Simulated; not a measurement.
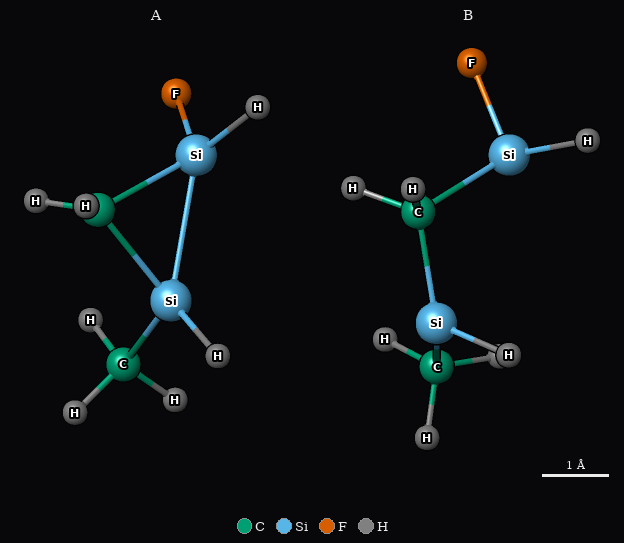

Two geometries of C$_{2}$H$_{7}$FSi$_{2}$, drawn at one scale. One is the start of a relaxation, the other its converged end. The picture is a ball-and-stick view, seen from a free direction.

Method: RKS PBE0/def2-SVP. (no spin polarisation; force threshold 0.015 eV/Å; at most 40 steps)

Question: Which one is relaxed?

Answer: Structure A is the relaxed one. The run was meant to prepare an end point of a later path (inversion) calculation, from a guessed geometry; whether the relaxed structure still is that end point isn't judged here. A Si atom moves most after the best rigid fit: 0.87 Å. By element the largest moves are Si 0.87 Å, H 0.77 Å, F 0.71 Å, C 0.24 Å. Among the contacts that change: Si–Si 2.866 → 2.253 Å, C–Si 1.732 → 1.929 Å, C–Si 1.789 → 1.875 Å, C–Si 1.828 → 1.880 Å. Bond angles that change, for instance: Si–C–Si 107.2° → 72.5°, Si–C–H 109.3° → 120.5°, H–C–H 99.5° → 110.7°. After 14 geometry steps the energy has fallen by 70.2 kcal/mol. Largest force component: 4.1 eV/Å at the start, 0.011 eV/Å at the end. Cost: 35 s on 2 threads of Intel(R) Xeon(R) Platinum 8488C (Sapphire Rapids), with other jobs on the host, peak memory 0.27 GiB.
